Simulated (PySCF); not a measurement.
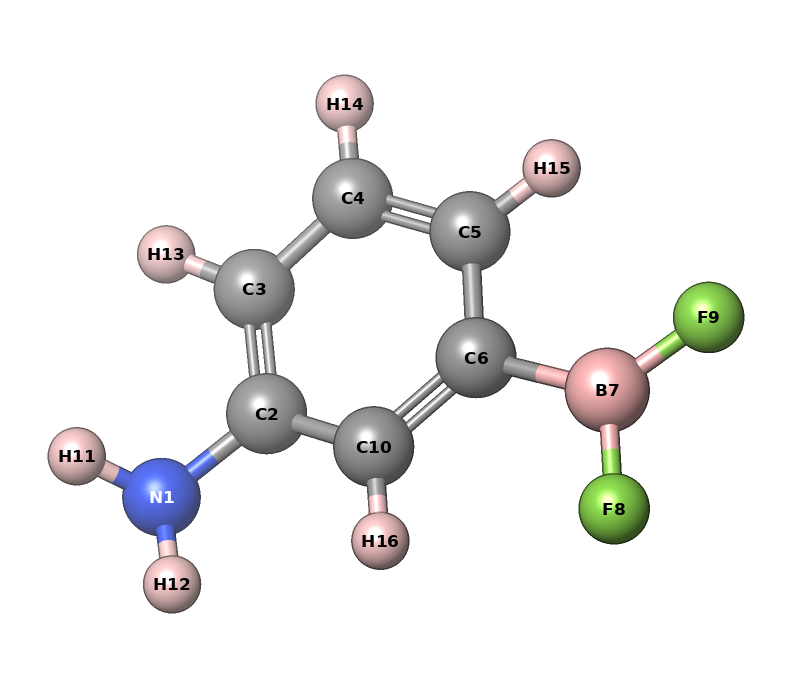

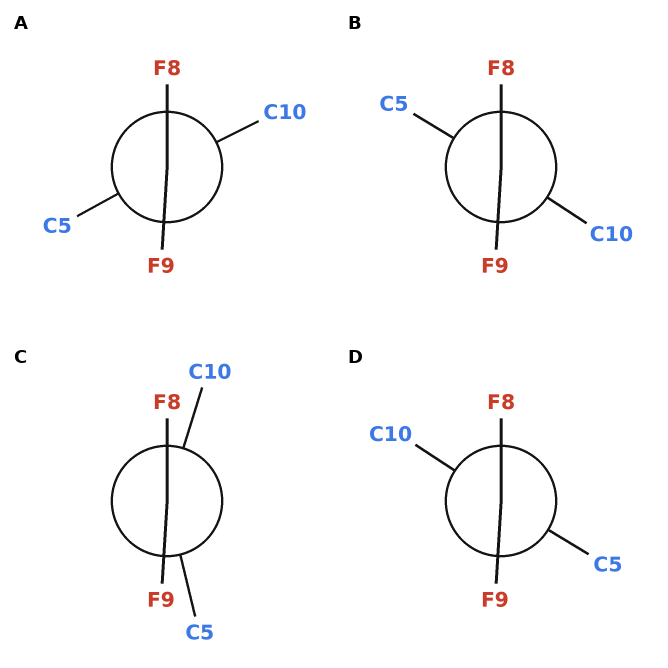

Depth is shown by fading: the farther an atom, the more it takes the colour of the background. Bonds that would overlap in a projection are set slightly apart. Geometry: a frame of a GFN2-xTB molecular-dynamics simulation, not a minimum.

**Which Newman projection shows the view along B7–C6, with B7 in front?**

C. The torsion angle F8–B7–C6–C5 is −179°, antiperiplanar (anti).

Run time: the PBE0/pcSseg-1 NMR shielding run behind this (16 atoms in its input) needed 56 s on one thread of Arm Neoverse N1, with a peak memory of 0.89 GiB. The host was shared with other jobs, which can slow a run.
